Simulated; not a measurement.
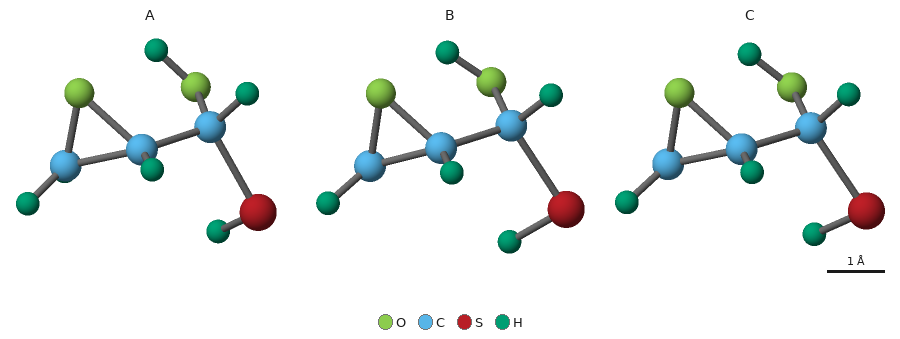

3 geometries from one relaxation of C$_{3}$H$_{6}$O$_{2}$S (coarse preliminary run), in shuffled order. The picture is a ball-and-stick view, seen from a free direction.

The start comes from a force field.

All numbers below come from RKS PBE-D4/def2-SVP. Settings: force threshold 0.03 eV/Å; at most 200 steps.

Q: Order the frames from highest to lowest energy.

A: A, C, B. They are steps 0, 1, 5, at +0.565 eV, +0.090 eV relative to the last. The atom that moves furthest after the best rigid fit is an H atom (0.36 Å). By element the largest moves are H 0.36 Å, S 0.18 Å, O 0.12 Å, C 0.10 Å. Near-neighbour distances that change, for instance: C–H 1.008 → 1.106 Å, C–C 1.542 → 1.472 Å, C–O 1.502 → 1.439 Å, C–S 1.778 → 1.832 Å. Bond angles that change, for instance: S–C–H 107.9° → 102.3°, O–C–C 116.0° → 110.6°, O–C–H 119.9° → 115.3°. Among other motions, torsion angles change about C–S by about 25°. After 5 geometry steps the energy has fallen by 0.565 eV. Largest force component: 6.3 eV/Å at the start, 0.028 eV/Å at the end.

The run behind this (12 atoms in its input) took 10 s of wall time on 4 threads of Arm Neoverse V1. Command: `dft run in.yaml --threads 4 --pin off --events-out ev --progress --plain --max-ram 10444MiB`. The host was shared with other jobs. The program was a development build.
